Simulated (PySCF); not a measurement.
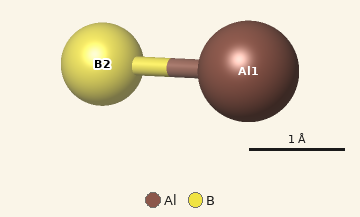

*The input geometry (ball-and-stick view, seen at a tilt; atoms are numbered from 1 in the order of the input). Sticks mark near contacts.*

Bond lengths as drawn: Al–B 1.81 Å.

**AlB: frequency calculation**

The run: frequency calculation of AlB, multiplicity 3. Method and program: UHF/jorge-dzp-dkh, frequency (PySCF 2.14.0).

## Input
```python
from pyscf import gto, scf
from pyscf.hessian import thermo

mol = gto.M(
    atom='Al 0 0 0; B 0 0 1.809',
    basis='jorge-dzp-dkh',
    charge=0,
    spin=2,
    verbose=4,
)
mf = scf.UHF(mol)
mf = mf.sfx2c1e()
mf = mf.density_fit(auxbasis='def2-universal-jkfit')
mf.kernel()
hess = mf.Hessian().kernel()
print('wavenumber (cm^-1) =', thermo.harmonic_analysis(mol, hess)['freq_wavenumber'].round(1))
mf.dip_moment()
print('orbital energies (hartree):', [e[max(0, n-3):n+3].round(4) for e, n in zip(mf.mo_energy, mol.nelec)])
```

Launch command:
```bash
OMP_NUM_THREADS=1 python input.py
```

## The program's output
```
PySCF version 2.14.0

[INPUT] verbose = 4
[INPUT] num. atoms = 2
[INPUT] num. electrons = 18
[INPUT] charge = 0
[INPUT] spin (= nelec alpha-beta = 2S) = 2
[INPUT] symmetry False subgroup None
[INPUT] Mole.unit = angstrom
[INPUT] Symbol           X                Y                Z      unit          X                Y                Z       unit  Magmom
[INPUT]  1 Al     0.000000000000   0.000000000000   0.000000000000 AA    0.000000000000   0.000000000000   0.000000000000 Bohr   0.0
[INPUT]  2 B      0.000000000000   0.000000000000   1.809000000000 AA    0.000000000000   0.000000000000   3.418514559338 Bohr   0.0

nuclear repulsion = 19.0141065283582
number of shells = 19
number of NR pGTOs = 73
number of NR cGTOs = 39
basis = jorge-dzp-dkh
ecp = {}

******** <class 'pyscf.df.df_jk.DFsfX2C1eUHF'> ********
method = DFsfX2C1eUHF
initial guess = minao
damping factor = 0
level_shift factor = 0
DIIS = <class 'pyscf.scf.diis.CDIIS'>
diis_start_cycle = 1
diis_space = 8
diis_damp = 0
SCF conv_tol = 1e-09
SCF conv_tol_grad = None
SCF max_cycles = 50
direct_scf = False
number electrons alpha = 10  beta = 8

******** <class 'pyscf.x2c.sfx2c1e.SpinFreeX2CHelper'> ********
approx = 1e
xuncontract = 1
Set gradient conv threshold to 3.16228e-05
******** <class 'pyscf.df.df.DF'> ********
auxbasis = def2-universal-jkfit
init E= -266.984887636092
  alpha nocc = 10  HOMO = -0.0803780916449069  LUMO = -0.0275552973464591
  beta  nocc = 8  HOMO = -0.258505059483923  LUMO = -0.0803780916504305

WARN: HOMO -0.0803780916449069 >= LUMO -0.0803780916504305

cycle= 1 E= -266.814989284029  delta_E= 0.17  |g|= 0.121  |ddm|= 0.925
  alpha nocc = 10  HOMO = -0.333293413314529  LUMO = -0.00579044374579182
  beta  nocc = 8  HOMO = -0.322757644130057  LUMO = -0.0270870177439183
  HOMO = -0.32275764413  LUMO = -0.0270870177439  gap/eV = 8.04561
cycle= 2 E= -266.838025446386  delta_E= -0.023  |g|= 0.0599  |ddm|= 0.268
  alpha nocc = 10  HOMO = -0.308958500480925  LUMO = 0.02237918169908
  beta  nocc = 8  HOMO = -0.301683520817171  LUMO = 0.00330110291391971
  HOMO = -0.301683520817  LUMO = 0.00330110291392  gap/eV = 8.29905
cycle= 3 E= -266.843703955915  delta_E= -0.00568  |g|= 0.0309  |ddm|= 0.133
  alpha nocc = 10  HOMO = -0.317703683500008  LUMO = 0.0283136386033592
  beta  nocc = 8  HOMO = -0.296632398768651  LUMO = 0.00701211799705955
  HOMO = -0.296632398769  LUMO = 0.00701211799706  gap/eV = 8.26259
cycle= 4 E= -266.84760412771  delta_E= -0.0039  |g|= 0.0219  |ddm|= 0.103
  alpha nocc = 10  HOMO = -0.323072385863931  LUMO = 0.0268473308104437
  beta  nocc = 8  HOMO = -0.299013485670855  LUMO = 0.0132434854006119
  HOMO = -0.299013485671  LUMO = 0.0132434854006  gap/eV = 8.49694
cycle= 5 E= -266.850582369143  delta_E= -0.00298  |g|= 0.0202  |ddm|= 0.0893
  alpha nocc = 10  HOMO = -0.324849917267039  LUMO = 0.0264312848684141
  beta  nocc = 8  HOMO = -0.300226653591281  LUMO = 0.017730521401149
  HOMO = -0.300226653591  LUMO = 0.0177305214011  gap/eV = 8.65206
cycle= 6 E= -266.852577249169  delta_E= -0.00199  |g|= 0.0211  |ddm|= 0.0573
  alpha nocc = 10  HOMO = -0.32563919735487  LUMO = 0.0260949447264148
  beta  nocc = 8  HOMO = -0.30055039351587  LUMO = 0.0150593186944442
  HOMO = -0.300550393516  LUMO = 0.0150593186944  gap/eV = 8.58818
cycle= 7 E= -266.851106498719  delta_E= 0.00147  |g|= 0.0192  |ddm|= 0.0456
  alpha nocc = 10  HOMO = -0.328967041782286  LUMO = 0.0262753319660406
  beta  nocc = 8  HOMO = -0.304083604230641  LUMO = 0.0117587940485256
  HOMO = -0.304083604231  LUMO = 0.0117587940485  gap/eV = 8.59451
cycle= 8 E= -266.847015594239  delta_E= 0.00409  |g|= 0.00971  |ddm|= 0.255
  alpha nocc = 10  HOMO = -0.326154029613032  LUMO = 0.0267221228243635
  beta  nocc = 8  HOMO = -0.300403204701752  LUMO = 0.00747460918065948
  HOMO = -0.300403204702  LUMO = 0.00747460918066  gap/eV = 8.37778
cycle= 9 E= -266.846924274278  delta_E= 9.13e-05  |g|= 0.00492  |ddm|= 0.0513
  alpha nocc = 10  HOMO = -0.32434805971519  LUMO = 0.0266404450227352
  beta  nocc = 8  HOMO = -0.296870701197129  LUMO = 0.00327915378144819
  HOMO = -0.296870701197  LUMO = 0.00327915378145  gap/eV = 8.16749
cycle= 10 E= -266.846971454492  delta_E= -4.72e-05  |g|= 0.00202  |ddm|= 0.045
  alpha nocc = 10  HOMO = -0.324654054840014  LUMO = 0.0264467748497824
  beta  nocc = 8  HOMO = -0.296964538961369  LUMO = 0.00380699392211922
  HOMO = -0.296964538961  LUMO = 0.00380699392212  gap/eV = 8.18441
cycle= 11 E= -266.846978067708  delta_E= -6.61e-06  |g|= 0.0012  |ddm|= 0.00859
  alpha nocc = 10  HOMO = -0.325010358040115  LUMO = 0.0264091794738299
  beta  nocc = 8  HOMO = -0.297119407674266  LUMO = 0.00460761915861458
  HOMO = -0.297119407674  LUMO = 0.00460761915861  gap/eV = 8.21041
cycle= 12 E= -266.846983937169  delta_E= -5.87e-06  |g|= 0.000302  |ddm|= 0.0072
  alpha nocc = 10  HOMO = -0.324898503732363  LUMO = 0.0264085809579911
  beta  nocc = 8  HOMO = -0.296988876769682  LUMO = 0.00443029542537472
  HOMO = -0.29698887677  LUMO = 0.00443029542537  gap/eV = 8.20203
cycle= 13 E= -266.846984253398  delta_E= -3.16e-07  |g|= 0.000136  |ddm|= 0.00331
  alpha nocc = 10  HOMO = -0.324854006057841  LUMO = 0.0264188655563945
  beta  nocc = 8  HOMO = -0.296810163359815  LUMO = 0.00429550353052725
  HOMO = -0.29681016336  LUMO = 0.00429550353053  gap/eV = 8.19350
cycle= 14 E= -266.84698419074  delta_E= 6.27e-08  |g|= 5.39e-05  |ddm|= 0.00114
  alpha nocc = 10  HOMO = -0.324891243535464  LUMO = 0.0264123759381155
  beta  nocc = 8  HOMO = -0.296813644961148  LUMO = 0.00432188741110069
  HOMO = -0.296813644961  LUMO = 0.0043218874111  gap/eV = 8.19432
cycle= 15 E= -266.846984184112  delta_E= 6.63e-09  |g|= 1.06e-05  |ddm|= 0.000654
  alpha nocc = 10  HOMO = -0.324891318517249  LUMO = 0.0264150599677437
  beta  nocc = 8  HOMO = -0.296809517356238  LUMO = 0.00432362459117076
  HOMO = -0.296809517356  LUMO = 0.00432362459117  gap/eV = 8.19425
cycle= 16 E= -266.846984184406  delta_E= -2.94e-10  |g|= 3.07e-06  |ddm|= 7.42e-05
  alpha nocc = 10  HOMO = -0.324891235449075  LUMO = 0.026414888026919
  beta  nocc = 8  HOMO = -0.296808808045313  LUMO = 0.00432305149961831
  HOMO = -0.296808808045  LUMO = 0.00432305149962  gap/eV = 8.19422
```

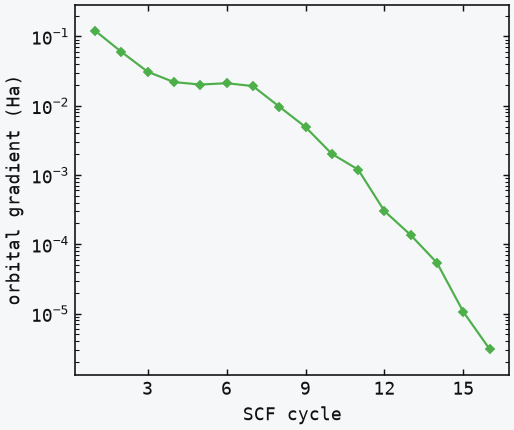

*Convergence of the self-consistent field: orbital gradient against the SCF cycle.*

The residual falls almost steadily, with no more than small rises.

```
Extra cycle  E= -266.84698418443  delta_E= -2.41e-11  |g|= 2.14e-06  |ddm|= 1.09e-05
converged SCF energy = -266.84698418443  <S^2> = 2.072277  2S+1 = 3.0478038
wavenumber (cm^-1) = [977.5]
Dipole moment(X, Y, Z, Debye): -0.00000,  0.00000, -0.98761
orbital energies (hartree): [array([-0.3345, -0.3249, -0.3249,  0.0085,  0.0669,  0.0669]), array([-3.2143, -0.5334, -0.2968,  0.0043,  0.0264,  0.0264])]
```

## Summary

| quantity | value |
| --- | --- |
| outcome | converged |
| SCF energy | −266.846984 hartree |
| ⟨S²⟩ | 2.072 |
| dipole moment | 0.99 D |
| hardware | 1 CPU thread, shared host |
| wall time | 2.5 s |

Hardware: one thread of Intel Xeon Platinum 8488C. The machine was shared with other jobs.
